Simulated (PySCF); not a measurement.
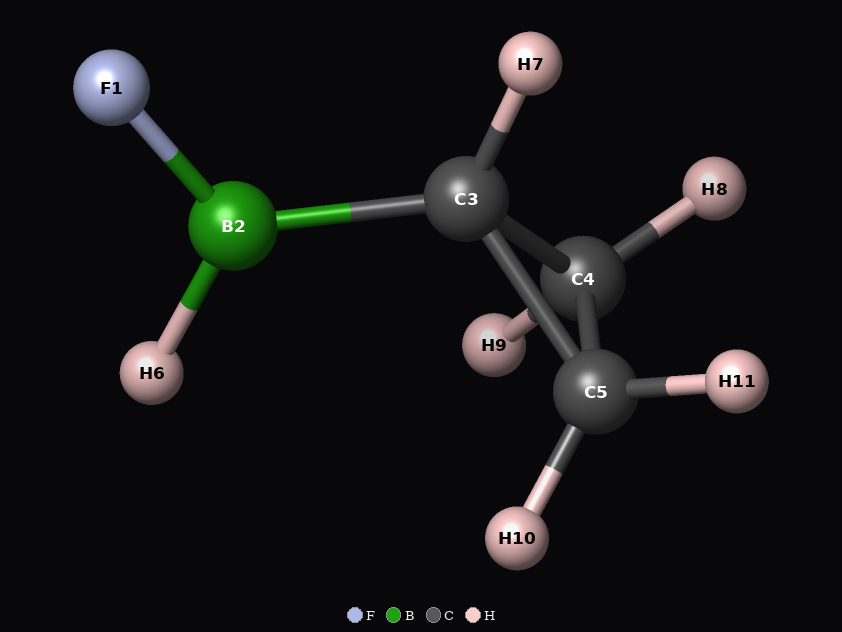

The geometry was computed by an optimisation with PBE0-D3(BJ)/def2-SVP. No frequency run is at hand to confirm it as a minimum. Properties computed with delta-SCF UKS HF, pcX-2 on the ionised atom, pcseg-1 elsewhere, spin-free X2C (PySCF 2.14.0).

Give the core-electron binding energies (to vacuum) of F1 1s, B2 1s, C3 1s, C4 1s.

| atom | level | binding energy (eV) |
| --- | --- | --- |
| F1 | 1s | 692.0 |
| B2 | 1s | 197.8 |
| C3 | 1s | 290.1 |
| C4 | 1s | 290.8 |

Cost: the PySCF run behind this (11 atoms in its input) took 7.3 s of wall time on one thread of Arm Neoverse V2, with a peak memory of 0.55 GiB. The host was shared with other jobs.
